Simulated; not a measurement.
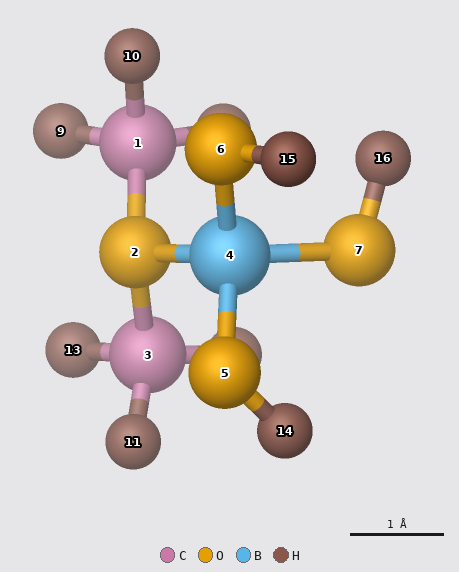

This is the input geometry for a relaxation of C2H9BO4 (coarse preliminary run). A ball-and-stick model, seen from a free direction.

The start comes from a force field.

The calculation used RKS PBE-D4/def2-SVP.

The input:
```yaml
crystal:
  periodic: [false, false, false]
  atoms:
    - {symbol: C, position_ang: [0.968600, 0.492000, 1.224600]}
    - {symbol: O, position_ang: [0.732600, 0.091000, -0.130500]}
    - {symbol: C, position_ang: [0.931100, -1.310900, -0.193800]}
    - {symbol: B, position_ang: [-0.581300, 0.445900, -0.632800]}
    - {symbol: O, position_ang: [-0.789600, -0.004200, -2.059500]}
    - {symbol: O, position_ang: [-0.842800, 1.920700, -0.594100]}
    - {symbol: O, position_ang: [-1.675600, -0.224000, 0.202600]}
    - {symbol: H, position_ang: [0.289600, 0.032700, 1.930000]}
    - {symbol: H, position_ang: [1.976500, 0.382900, 1.573000]}
    - {symbol: H, position_ang: [0.767100, 1.636300, 1.324500]}
    - {symbol: H, position_ang: [0.920300, -1.681800, -1.207000]}
    - {symbol: H, position_ang: [0.255300, -1.883500, 0.452400]}
    - {symbol: H, position_ang: [1.940800, -1.527200, 0.162100]}
    - {symbol: H, position_ang: [-1.252300, -0.876300, -2.022500]}
    - {symbol: H, position_ang: [-1.751300, 2.061800, -0.949800]}
    - {symbol: H, position_ang: [-1.911900, 0.421900, 0.965000]}
basis:
  gaussian: {orbitals: def2-SVP}
hamiltonian: {xc: pbe, dispersion: d4}
relax: {f_tol: 0.03, max_steps: 200}
```

Run as
```bash
dft run in.yaml --threads 4 --pin off --events-out ev --progress --plain --max-ram 11315MiB
```

What does the optimiser find from here?

The largest move after the best rigid fit is that of H15, 1.00 Å. Largest moves by element: H 1.00 Å, B 0.90 Å, O 0.46 Å, C 0.28 Å. Some distances before and after: O2–B4 1.451 → 2.672 Å, C3–B4 2.359 → 3.303 Å, C1–B4 2.420 → 3.305 Å, B4–O7 1.531 → 1.382 Å. Bonds break, among them: O2–B4 (1.45 → 2.67 Å). Among the angles between lasting bonds that change: O5–B4–O6 107.1° → 120.6°, O5–B4–O7 106.6° → 119.5°, C1–O2–C3 107.2° → 113.1°. The energy falls by 2.022 eV in 11 accepted moves (12 points after the start). Largest force component: 7 eV/Å at the start, 0.0069 eV/Å at the end. The line search rejected the trial step at point 6 of the run, counted from 0. The run took 14 s on 4 threads of Intel Xeon 6975P-C, with other jobs on the host.

History of the run:

```json
{"step": "0", "E − E(0), eV": "0.0000", "largest force component, eV/Å": "7.0483", "note": ""}
{"step": "1", "E − E(0), eV": "-1.0272", "largest force component, eV/Å": "3.0109", "note": ""}
{"step": "2", "E − E(0), eV": "-1.4135", "largest force component, eV/Å": "1.1101", "note": ""}
{"step": "3", "E − E(0), eV": "-1.5672", "largest force component, eV/Å": "0.4934", "note": ""}
{"step": "4", "E − E(0), eV": "-1.7401", "largest force component, eV/Å": "0.4845", "note": ""}
{"step": "5", "E − E(0), eV": "-1.8832", "largest force component, eV/Å": "0.3909", "note": ""}
{"step": "6", "E − E(0), eV": "-1.8750", "largest force component, eV/Å": "2.0976", "note": "rejected"}
{"step": "7", "E − E(0), eV": "-1.9503", "largest force component, eV/Å": "0.3220", "note": ""}
{"step": "8", "E − E(0), eV": "-1.9930", "largest force component, eV/Å": "0.2476", "note": ""}
{"step": "9", "E − E(0), eV": "-2.0001", "largest force component, eV/Å": "0.4891", "note": ""}
{"step": "10", "E − E(0), eV": "-2.0204", "largest force component, eV/Å": "0.0957", "note": ""}
{"step": "11", "E − E(0), eV": "-2.0212", "largest force component, eV/Å": "0.0492", "note": ""}
{"step": "12", "E − E(0), eV": "-2.0216", "largest force component, eV/Å": "0.0069", "note": ""}
```

Final geometry:

```xyz
16

C     1.0833    0.4969    1.3312
O     1.0605    0.0943   -0.0167
C     1.2148   -1.2957   -0.1796
B    -1.4592    0.5479   -0.7803
O    -1.2441   -0.0335   -2.0115
O    -1.2865    1.9032   -0.6041
O    -1.9561   -0.2186    0.2570
H     0.2944   -0.0183    1.9321
H     2.0706    0.2936    1.8140
H     0.8853    1.5858    1.3516
H     1.1689   -1.5068   -1.2654
H     0.3990   -1.8628    0.3312
H     2.1948   -1.6589    0.2166
H    -1.4531   -0.9828   -1.9744
H    -0.8908    2.2979   -1.4005
H    -2.1046    0.3351    1.0431
```

The end point in the same view:

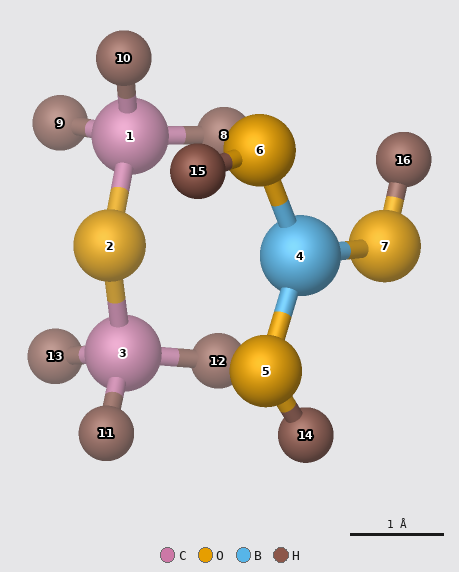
